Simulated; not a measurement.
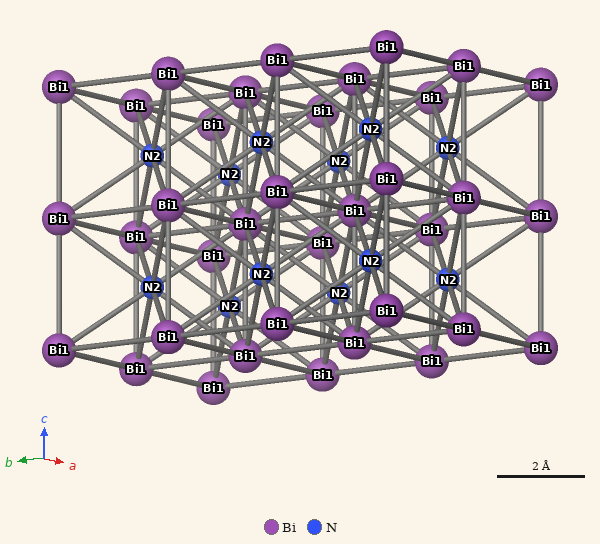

Fig. 1: The input geometry (ball-and-stick view of the cell of the calculation, repeated 2 × 3 × 2, seen at an oblique angle; atoms are numbered from 1 in the order of the input). An atom can appear more than once, as a periodic image. Near neighbours in the periodic cell (some may lie outside the picture): Bi has 6 Bi at 3.10 Å and 8 N at 2.69 Å; N has 8 Bi at 2.69 Å.

## Run report: BiN, single-point calculation

System: BiN (2 atoms in the cell).
Method: DFT PBEsol, scalar-relativistic, plane waves, PAW, no spin polarisation.

The structure was built on a prototype by a generator; it need not be a known phase. Figures and captions count atoms from 1; the log counts them from 0 in places.

The input
```yaml
crystal:
  lattice:
    - [3.101242384, 0.0, 0.0]
    - [0.0, 3.101242384, 0.0]
    - [0.0, 0.0, 3.101242384]
  atoms:
    - { symbol: Bi, position: [0.0, 0.0, 0.0] }
    - { symbol: "N", position: [0.5, 0.5, 0.5] }
basis:
  ecutwfc: 420
  ecutrho_ratio: 4
kpoints:
  mp_grid: { grid: [12, 12, 12] }
hamiltonian:
  xc: pbesol
scf:
  occupations: { method: gaussian, width: 0.05 }
output:
  forces: true
  stress: true
  eigenvalues: true
```

Command:
```bash
dft run input.yaml --threads 4 --pin off --max-ram 8192MiB --backend cpu --events-out ev --progress --plain --runs-dir out
```

Output
```
Engine: dft, aarch64-unknown-linux-gnu
Pseudopotentials: kind: paw
Pseudopotential: Bi, paw, valence charge 15, recommended cutoff 420 eV (normal), Bi.paw
Pseudopotential: N, paw, valence charge 5, recommended cutoff 420 eV (normal), N.paw
Functional definition: PBEsol
  exchange = pbesol_x
  correlation = pbesol_c
Crystal: 2 atoms, lattice volume = 29.827 Å³
Basis set: ecut = 420 eV, 587 PW (Γ), exchange–correlation on 48×48×48 points (8 copies of the dense FFT grid, shifted against one another)
Bands: 14, of which v1, the nominal top of the filled ones, is band 10 counted from 1 (9 counted from 0)
Symmetry: 48 space group operations
Space group: Pm-3m (ITA 221), of the structure as read, at distance tolerance 3.1e-5 Å
k-points: 84 of 1728
Non-local potential: Bi, projectors of the file, l = 0: 2, l = 1: 2, l = 2: 2, l = 3: 2
Non-local potential: N, projectors of the file, l = 0: 2, l = 1: 2, l = 2: 1
PAW form: soft (Blöchl's): semilocal exchange-correlation on the pseudo side does not see the compensation charge
PAW frozen core: Bi, regenerated for the run's functional, and the local potential with it (the file was generated under x = pbe(κ = 0.804, μ = 0.2195149727645171), c = pbe(β = 0.06672455060314922))
PAW frozen core: N, regenerated for the run's functional, and the local potential with it (the file was generated under x = pbe(κ = 0.804, μ = 0.2195149727645171), c = pbe(β = 0.06672455060314922))
PAW one-centre angular grid: Bi, 590 points (default); XC on 64 Gauss nodes
PAW one-centre angular grid: N, 110 points (default); XC on 64 Gauss nodes
Initial density: superposition of atomic densities (neutral atoms: chi_scale 0, normalization atom), corrected by the library's trained network
Initial wavefunctions: pseudopotential atomic-orbital guess
Functional: x = pbesol(κ = 0.804, μ = 0.12345679012345678), c = pbesol(β = 0.046)
SCF iter   1: F=—  HF=-12618.023076 eV  |F-HF|=—  |Δ(HF+E_count)|=         —  Δρ=1.65e-2  dr2=1.03e-1  ethr=1.77e-3  ⟨swp⟩=5.2  Hψ=6188  notcnv=0
preconditioner: auto → none  [metal: Δε(μ)=0.051 eV  Ē_g=20.192 eV  σ=0.050 eV  W_gap=0.47  n_scr=6 (ndim 8)  ℏωp=30.4 eV  f_vac=0.000  D(μ)=1.26/eV (n_scr^D=6)  sad-step TF]
SCF iter   2: F=—  HF=-12618.011506 eV  |F-HF|=—  |Δ(HF+E_count)|=   1.16e-2  Δρ=1.15e-2  dr2=5.47e-2  ethr=5.17e-4  ⟨swp⟩=1.0  Hψ=1851  notcnv=0
SCF iter   3: F=—  HF=-12618.000100 eV  |F-HF|=—  |Δ(HF+E_count)|=   1.14e-2  Δρ=8.33e-4  dr2=1.47e-4  ethr=2.74e-4  ⟨swp⟩=2.0  Hψ=1628  notcnv=0
SCF iter   4: F=—  HF=-12618.000156 eV  |F-HF|=—  |Δ(HF+E_count)|=   5.66e-5  Δρ=1.37e-4  dr2=1.43e-6  ethr=7.34e-7  ⟨swp⟩=2.1  Hψ=1536  notcnv=0
SCF iter   5: F=—  HF=-12618.000159 eV  |F-HF|=—  |Δ(HF+E_count)|=   2.35e-6  Δρ=1.12e-5  dr2=4.45e-8  ethr=7.14e-9  ⟨swp⟩=2.2  Hψ=1978  notcnv=0
SCF iter   6: F=-12618.000159 eV  HF=-12618.000159 eV  |F-HF|=4.01e-9  |Δ(HF+E_count)|=   1.58e-8  Δρ=4.44e-6  dr2=4.29e-9  ethr=2.23e-10  ⟨swp⟩=3.1  Hψ=4777  notcnv=0
SCF 1 converged in 6 iterations: F = -12618.000159 eV  dr2 = 4.29e-9
  greatest PAW one-centre occupation: 0.990 electrons in one spin orbital (limit 2), on the Bi atom at site 0 (counted from 0), in its partial waves of l = 2
```

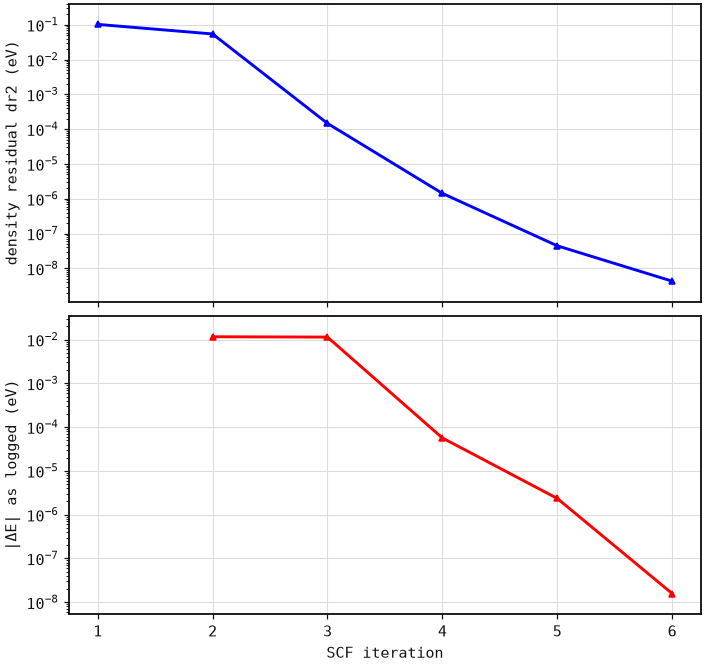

Fig. 2: Convergence of the self-consistent field: density residual dr2 and size of the energy change against the SCF iteration. The residual falls at every step.

```
SCF converged after 6 iterations
Free energy (F): -12618.000159 eV
Harris-Foulkes:  -12618.000159 eV  (|F-HF|=4.01e-9)
Internal energy: -12617.998463 eV  (E = F + TS)
E sigma→0 (E₀):  -12617.999311 eV
Entropy (-TS):   -0.001695 eV (-0.848 meV/atom)
Fermi energy:    14.790605 eV
--- Per-component energies (eV) ---
  E_band       = 1.255906
  E_kinetic    = 428.907164
  E_local      = -1268.989858  (includes V_loc(G=0)·N_el)
  E_nonlocal   = 611.226352
  E_hartree    = 378.295252
  E_xc         = -210.861837
  E_vxc        = -221.386854  (∫ρ·V_xc dr)
  E_paw        = -10630.665124  (= ΣΔE_a)
  E_vpaw       = -305.093299  (= ΣTr[D̂ρ^β])
  E_aug_tail   = -0.000396  (compensation charges beyond the density's cutoff)
  E_ewald      = -1926.027867
  E_core_change = 0.117851  (= ΣΔE_core)
  E_smearing   = -0.001695  (= −TS)
  E_closure    = -0.000000  (closes the sum)
  Σ components = -12618.000159   (vs F -12618.000159, Δ=0.00e0)
--- Forces (eV/Å), atoms counted from 1 ---
  atom   1  Bi    -0.00000000     0.00000000    -0.00000000
  atom   2  N      0.00000000    -0.00000000     0.00000000
  max |Σ_I F_I| component: 1.26e-29 eV/Å
--- Stress (GPa, compression-positive) ---
        4.879757       0.000000       0.000000
        0.000000       4.879757       0.000000
        0.000000       0.000000       4.879757
  P = ⅓ Tr σ = 4.8798 GPa (48.798 kbar)
--- Band table (eV; the first three rows and the last of 84) ---
  k-point 0: bands = ["-8.6562", "-8.6562", "-8.0972", "-8.0972", "-8.0972", "-2.0992", "6.6973", "12.6824", "12.6824", "12.6824", "22.1716", "22.1716", "22.4189", "22.4189"]
  k-point 1: bands = ["-8.6545", "-8.6293", "-8.1070", "-8.1070", "-8.0964", "-1.9954", "6.5019", "12.6505", "12.7674", "12.7674", "20.9922", "22.2319", "22.2978", "22.2978"]
  k-point 2: bands = ["-8.6499", "-8.5559", "-8.1335", "-8.1335", "-8.0941", "-1.6848", "5.9341", "12.6217", "13.0116", "13.0116", "19.6027", "21.9403", "21.9403", "22.4129"]
  k-point 83: bands = ["-8.4089", "-8.4089", "-8.4089", "-7.9647", "-7.9647", "2.7370", "7.7929", "12.0470", "12.0470", "12.0470", "12.7627", "12.7627", "12.7627", "28.6813"]
```

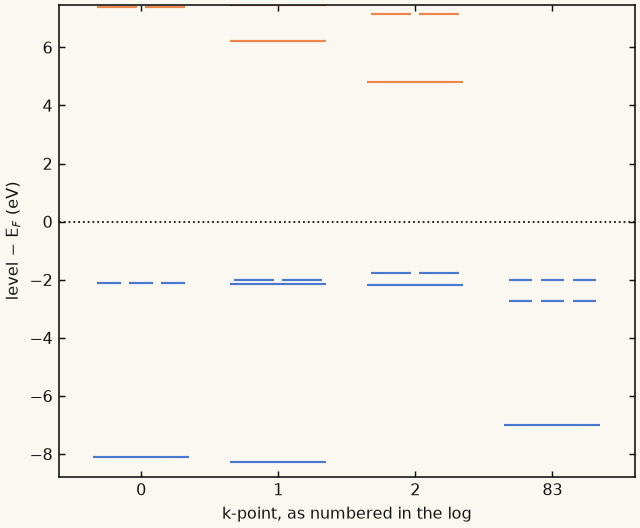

Fig. 3: Kohn–Sham levels near the Fermi level (dotted) at the few k-points that the log prints; levels within 0.02 eV of each other stand side by side. The system is metallic on the full mesh.

Key numbers

| quantity | value |
| --- | --- |
| outcome | converged |
| space group (tolerance 0.01 Å) | Pm-3m (221) |
| electrons treated | 20 |
| free energy | −12618.0002 eV |
| Fermi energy | 14.791 eV |
| gap on the k-point mesh | none (metallic) |
| pressure | 4.88 GPa |
| largest force (length of the vector) | under 0.001 eV/Å |
| hardware | 4 threads of Arm Neoverse V2, 24 GiB of memory available, shared host |
| wall time | 0.61 s (CPU time 1.8 s) |
| peak memory | 0.32 GiB |

Spin–orbit coupling is left out, which matters for Bi.
